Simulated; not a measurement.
## Run report: YHg, single-point calculation

The run: single-point calculation of YHg (Pm-3m, 2 atoms in the cell). Method and program: DFT, r2SCAN, plane waves, PAW, no spin polarisation.

The structure was built on a prototype by a generator; it need not be a known phase. Figures and captions count atoms from 1; the log counts them from 0 in places.

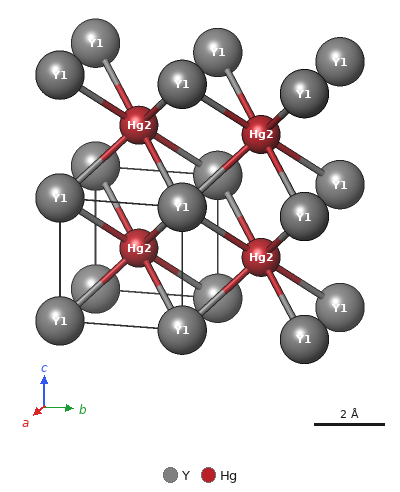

Figure 1. The structure as given in the input (ball-and-stick view of the cell of the calculation, repeated 1 × 2 × 2, seen slightly off an axis; atoms are numbered from 1 in the order of the input). An atom can appear more than once, as a periodic image.

## Input file
```yaml
crystal:
  lattice:
    - [3.6820017071, 0.0, 0.0]
    - [0.0, 3.6820017071, 0.0]
    - [0.0, 0.0, 3.6820017071]
  atoms:
    - { symbol: "Y", position: [0.0, 0.0, 0.0] }
    - { symbol: Hg, position: [0.5, 0.5, 0.5] }
basis:
  ecutwfc: "40.4 Ry"
  ecutrho_ratio: 4
kpoints:
  mp_grid: { grid: [10, 10, 10] }
hamiltonian:
  xc: r2scan
scf:
  occupations: { method: gaussian, width: 0.05 }
output:
  forces: true
  stress: true
  write_density: true
  write_potential: true
  elf: true
  volumetric_format: npy
```

Command:
```bash
dft run input.yaml --threads 4 --pin off --max-ram 9216MiB --backend cpu --events-out ev --progress --plain --runs-dir out
```

## Output
```
Engine: dft, aarch64-unknown-linux-gnu
Pseudopotentials: kind: paw
Pseudopotential: Y, paw, valence charge 11, recommended cutoff 500 eV (meta_gga), Y.paw
Pseudopotential: Hg, paw, valence charge 20, recommended cutoff 500 eV (meta_gga), Hg.paw
Functional definition: r2SCAN
  parameter k0 = 0.174
  parameter k1 = 0.065
  parameter a1 = 4.9479
  exchange = r2scan_x(k0 = k0, k1 = k1, a1 = a1)
  correlation = r2scan_c
Crystal: 2 atoms, lattice volume = 49.917 Å³
Basis set: ecut = 549.6700021689576 eV, 1419 PW (Γ), exchange–correlation on 120×120×120 points (64 copies of the dense FFT grid, shifted against one another)
Bands: 20, of which v1, the nominal top of the filled ones, is band 16 counted from 1 (15 counted from 0)
Symmetry: 48 space group operations
Space group: Pm-3m (ITA 221), of the structure as read, at distance tolerance 3.7e-5 Å
k-points: 56 of 1000
Non-local potential: Y, projectors of the file, l = 0: 3, l = 1: 2, l = 2: 2, l = 3: 1
Non-local potential: Hg, projectors of the file, l = 0: 3, l = 1: 2, l = 2: 2, l = 3: 1
PAW form: soft (Blöchl's): semilocal exchange-correlation on the pseudo side does not see the compensation charge
PAW frozen core: Y, regenerated for the run's functional (the file was generated under x = pbe(κ = 0.804, μ = 0.2195149727645171), c = pbe(β = 0.06672455060314922))
PAW frozen core: Hg, regenerated for the run's functional (the file was generated under x = pbe(κ = 0.804, μ = 0.2195149727645171), c = pbe(β = 0.06672455060314922))
PAW one-centre angular grid: Y, 590 points (default); XC on 160 Gauss nodes
PAW one-centre angular grid: Hg, 590 points (default); XC on 160 Gauss nodes
Initial density: superposition of atomic densities (neutral atoms: chi_scale 0, normalization atom), corrected by the library's trained network
Initial wavefunctions: pseudopotential atomic-orbital guess
Functional: x = r2scan, c = r2scan; τ floored in thin density (d = 2e-4 eV/Å³)
SCF iter   1: F=—  HF=-17688.720871 eV  |F-HF|=—  |Δ(HF+E_count)|=         —  Δρ=7.89e-3  dr2=6.16e-2  dr2_τ=8.90e-3  ethr=1.77e-3  ⟨swp⟩=5.9  Hψ=4684  notcnv=0
preconditioner: auto → Kerker (q_TF=auto, 2.520 Å⁻¹)  [metal: Δε(μ)=0.051 eV  Ē_g=9.054 eV  σ=0.050 eV  W_gap=0.45  n_scr=18 (ndim 8)  ℏωp=20.4 eV  f_vac=0.000  D(μ)=1.24/eV (n_scr^D=6)]
SCF iter   2: F=—  HF=-17688.746036 eV  |F-HF|=—  |Δ(HF+E_count)|=   2.52e-2  Δρ=4.96e-3  dr2=2.75e-2  dr2_τ=5.69e-4  ethr=1.99e-4  ⟨swp⟩=2.0  Hψ=1797  notcnv=0  defer=20
preconditioner: auto → Resta (q_TF=auto, 2.520 Å⁻¹)  ε∞=6.2  [insulator: Δε(μ)=0.065 eV  Ē_g=8.949 eV  σ=0.050 eV  W_gap=0.55  n_scr=18 (ndim 8)  ℏωp=20.4 eV  f_vac=0.000  D(μ)=1.01/eV (n_scr^D=6)  ε∞_Penn≈6.2]
SCF iter   3: F=—  HF=-17688.740154 eV  |F-HF|=—  |Δ(HF+E_count)|=   5.88e-3  Δρ=9.39e-4  dr2=4.78e-4  dr2_τ=1.74e-4  ethr=8.87e-5  ⟨swp⟩=2.4  Hψ=1774  notcnv=0  defer=20
SCF iter   4: F=—  HF=-17688.740390 eV  |F-HF|=—  |Δ(HF+E_count)|=   2.36e-4  Δρ=2.97e-4  dr2=5.52e-5  dr2_τ=3.82e-6  ethr=1.54e-6  ⟨swp⟩=2.4  Hψ=1699  notcnv=0  defer=20
SCF iter   5: F=—  HF=-17688.740418 eV  |F-HF|=—  |Δ(HF+E_count)|=   2.82e-5  Δρ=7.76e-5  dr2=3.13e-6  dr2_τ=3.63e-7  ethr=1.78e-7  ⟨swp⟩=3.0  Hψ=1762  notcnv=0  defer=20
SCF iter   6: F=—  HF=-17688.740420 eV  |F-HF|=—  |Δ(HF+E_count)|=   2.06e-6  Δρ=2.11e-5  dr2=3.33e-7  dr2_τ=4.55e-8  ethr=1.01e-8  ⟨swp⟩=2.4  Hψ=1781  notcnv=0  defer=20
SCF iter   7: F=-17688.740421 eV  HF=-17688.740421 eV  |F-HF|=2.32e-8  |Δ(HF+E_count)|=   2.06e-8  Δρ=5.00e-6  dr2=1.10e-8  dr2_τ=4.98e-10  ethr=3.23e-10  ⟨swp⟩=10.2  Hψ=7140  notcnv=0
SCF 1 converged in 7 iterations: F = -17688.740421 eV  dr2 = 1.10e-8
  greatest PAW one-centre occupation: 1.002 electrons in one spin orbital (limit 2), on the Hg atom at site 1 (counted from 0), in its partial waves of l = 0
```

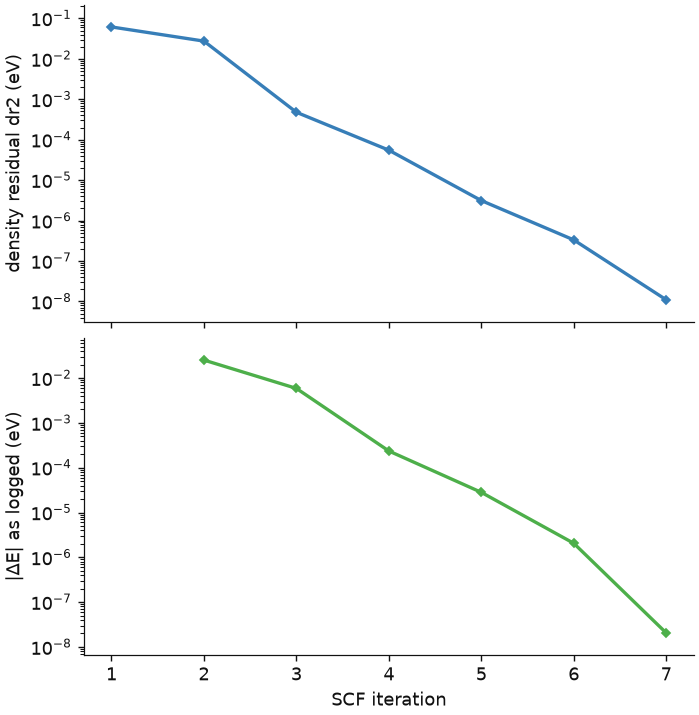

Figure 2. Convergence of the self-consistent field: density residual dr2 and size of the energy change against the SCF iteration. The residual falls at every step.

```
SCF converged after 7 iterations
Free energy (F): -17688.740421 eV
Harris-Foulkes:  -17688.740421 eV  (|F-HF|=2.32e-8)
Internal energy: -17688.738956 eV  (E = F + TS)
E sigma→0 (E₀):  -17688.739688 eV
Entropy (-TS):   -0.001465 eV (-0.732 meV/atom)
Fermi energy:    13.970925 eV
--- Per-component energies (eV) ---
  E_band       = -525.899181
  E_kinetic    = 908.938338
  E_local      = -3329.859711  (includes V_loc(G=0)·N_el)
  E_nonlocal   = 119.569945
  E_hartree    = 1382.337182
  E_xc         = -378.207353
  E_vxc        = -515.338891  (∫ρ·V_xc dr)
  E_paw        = -12810.695315  (= ΣΔE_a)
  E_vpaw       = -506.643668  (= ΣTr[D̂ρ^β])
  E_aug_tail   = 0.000330  (compensation charges beyond the density's cutoff)
  E_vtau       = 32.758514  (kinetic-family band-sum trace: ∫τ·v_τ [+ j·A + Jᵃ·Aᵃ] dr)
  E_ewald      = -3580.519491
  E_core_change = -0.302881  (= ΣΔE_core)
  E_smearing   = -0.001465  (= −TS)
  E_closure    = -0.000000  (closes the sum)
  Σ components = -17688.740421   (vs F -17688.740421, Δ=0.00e0)
--- Forces (eV/Å), atoms counted from 1 ---
  atom   1  Y     -0.00000000     0.00000000     0.00000000
  atom   2  Hg     0.00000000    -0.00000000     0.00000000
  max |Σ_I F_I| component: 5.39e-29 eV/Å
--- Stress (GPa, compression-positive) ---
        1.409854       0.000000       0.000000
       -0.000000       1.409854      -0.000000
        0.000000       0.000000       1.409854
  P = ⅓ Tr σ = 1.4099 GPa (14.099 kbar)
--- Band table (eV; the first three rows and the last of 56) ---
  k-point 0: bands = ["-104.0055", "-51.7804", "-51.7804", "-51.7804", "-30.9250", "-10.1399", "-10.1399", "-10.1399", "5.4933", "5.7210", "5.7210", "6.3501", "6.3501", "6.3501", "14.3602", "14.3602", "17.9797", "17.9797", "17.9797", "18.5127"]
  k-point 1: bands = ["-104.0055", "-51.7807", "-51.7804", "-51.7804", "-30.9234", "-10.1656", "-10.1382", "-10.1382", "5.6319", "5.7359", "5.7845", "6.3377", "6.3377", "6.3561", "14.2778", "14.3382", "17.1470", "17.1470", "17.9302", "17.9544"]
  k-point 2: bands = ["-104.0055", "-51.7815", "-51.7804", "-51.7804", "-30.9191", "-10.2323", "-10.1337", "-10.1337", "5.7752", "5.8271", "6.1698", "6.3056", "6.3056", "6.3718", "13.7217", "14.2796", "16.2749", "16.2749", "17.3669", "17.8883"]
  k-point 55: bands = ["-104.0054", "-51.7831", "-51.7831", "-51.7831", "-30.8769", "-10.3301", "-10.3301", "-10.3301", "5.9958", "5.9958", "5.9958", "6.7896", "6.7896", "11.7848", "11.7848", "11.7848", "11.9218", "19.0527", "19.0527", "19.7122"]
```

## File rho_z.tsv
```
# z_ang	rho[e/angstrom^3]
# format = dft-planar-average/11
# lattice	3.682001707	0.000000000	0.000000000
# lattice	0.000000000	3.682001707	0.000000000
# lattice	0.000000000	0.000000000	3.682001707
# sites	2
# site	39	0.000000000	0.000000000	0.000000000
# site	80	1.841000854	1.841000854	1.841000854
0.000000	5.832185e-1
0.122733	5.744345e-1
0.245467	5.449190e-1
0.368200	4.905653e-1
0.490934	4.176319e-1
0.613667	3.432411e-1
0.736400	2.877753e-1
0.859134	2.651563e-1
0.981867	2.880226e-1
1.104601	3.726648e-1
1.227334	5.235704e-1
1.350067	7.287089e-1
1.472801	9.613973e-1
1.595534	1.181877e0
1.718267	1.342769e0
1.841001	1.402093e0
1.963734	1.342769e0
2.086468	1.181877e0
2.209201	9.613973e-1
2.331934	7.287089e-1
2.454668	5.235704e-1
2.577401	3.726648e-1
2.700135	2.880226e-1
2.822868	2.651563e-1
2.945601	2.877753e-1
3.068335	3.432411e-1
3.191068	4.176319e-1
3.313802	4.905653e-1
3.436535	5.449190e-1
3.559268	5.744345e-1
```

## File v_z.tsv
```
# z_ang	v_es[eV]	v_tot[eV]
# format = dft-planar-average/11
# xc	r2scan
# density_cutoff_ev	2198.6800086758303
# datasets	Y=:simpson_from_first_knot:soft:shift=0	Hg=:simpson_from_first_knot:soft:shift=0
# lattice	3.682001707	0.000000000	0.000000000
# lattice	0.000000000	3.682001707	0.000000000
# lattice	0.000000000	0.000000000	3.682001707
# sites	2
# site	39	0.000000000	0.000000000	0.000000000
# site	80	1.841000854	1.841000854	1.841000854
0.000000	2.677286e0	-9.161384e0
0.122733	2.899764e0	-8.755972e0
0.245467	3.554562e0	-7.815261e0
0.368200	4.595631e0	-6.671696e0
0.490934	5.939045e0	-5.056746e0
0.613667	7.435878e0	-3.228756e0
0.736400	8.857824e0	-1.568823e0
0.859134	9.845244e0	-4.414521e-1
0.981867	1.003596e1	-3.207951e-1
1.104601	9.452039e0	-1.291603e0
1.227334	8.483460e0	-2.874938e0
1.350067	7.504724e0	-4.472455e0
1.472801	6.705763e0	-5.769576e0
1.595534	6.154336e0	-6.722718e0
1.718267	5.842598e0	-7.362374e0
1.841001	5.743405e0	-7.526176e0
1.963734	5.842598e0	-7.362374e0
2.086468	6.154336e0	-6.722718e0
2.209201	6.705763e0	-5.769576e0
2.331934	7.504724e0	-4.472455e0
2.454668	8.483460e0	-2.874938e0
2.577401	9.452039e0	-1.291603e0
2.700135	1.003596e1	-3.207951e-1
2.822868	9.845244e0	-4.414521e-1
2.945601	8.857824e0	-1.568823e0
3.068335	7.435878e0	-3.228756e0
3.191068	5.939045e0	-5.056746e0
3.313802	4.595631e0	-6.671696e0
3.436535	3.554562e0	-7.815261e0
3.559268	2.899764e0	-8.755972e0
```

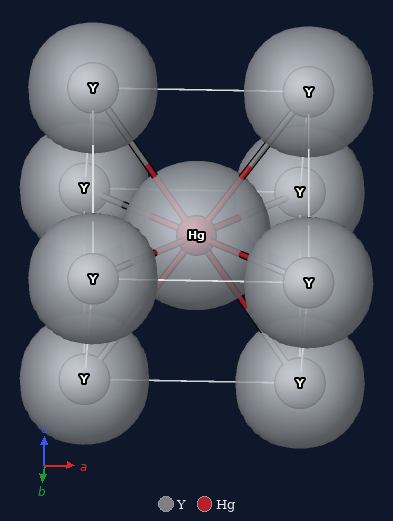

Figure 3. Isosurface of the valence charge density (pseudo) at 0.3 e/Å³ (grey), seen at an oblique angle. Sticks mark near contacts. The outline is the cell set on symmetry axes. At this value the density breaks into separate islands; it holds about 85 % of the electrons treated as valence (semicore included). It is pinched off along the Y–Hg (3.19 Å) contacts. On the grid the lowest density along these lines, outside the cores, is 0.15 e/Å³ (Y–Hg, 3.19 Å). The fields are those of the smooth PAW valence density.

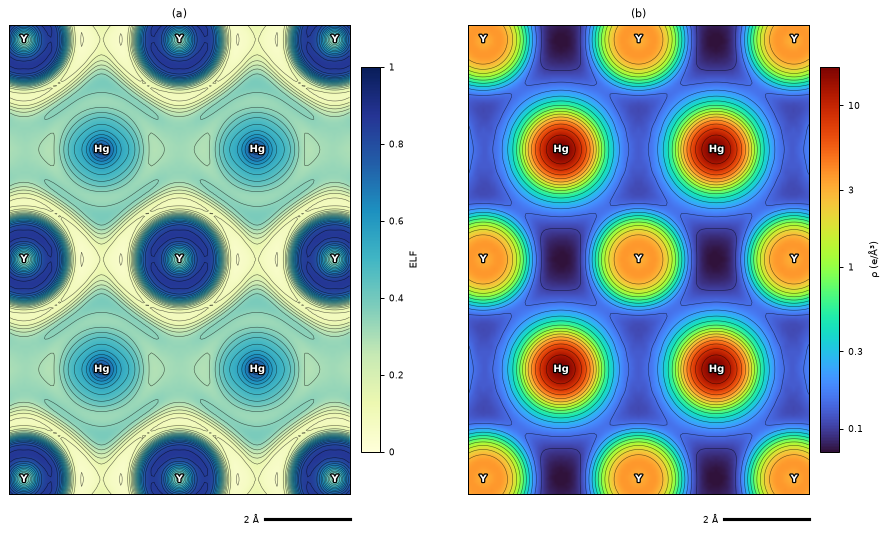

Figure 4. (a) electron localisation function; (b) valence pseudo-density on the (101̄) plane of the conventional cell. Atoms in the plane: Y and Hg. Y–Hg (3.19 Å): the density is about 0.17 e/Å³ at the midpoint; the ELF is about 0.25 at the midpoint (no localised pair between them). Away from the nuclei the density in this plane falls to 0.07 e/Å³ at its lowest. The strong features right at Y and Hg lie inside the PAW spheres (semicore, d or f shells) and say nothing about bonding.

## Results in brief

```csv
quantity,value
outcome,converged
space group (tolerance 0.01 Å),Pm-3m (221)
electrons treated,31
free energy,−17688.7404 eV
Fermi energy,13.971 eV
pressure,1.41 GPa
largest force (length of the vector),under 0.001 eV/Å
hardware,"4 threads of Arm Neoverse V1, 24 GiB of memory available, shared host"
wall time,3.2 s (CPU time 12 s)
peak memory,0.52 GiB
```

## Remarks

Settings chosen away from the usual ones: basis.ecutwfc = "40.4 Ry". Spin–orbit coupling is left out, which matters for Hg.
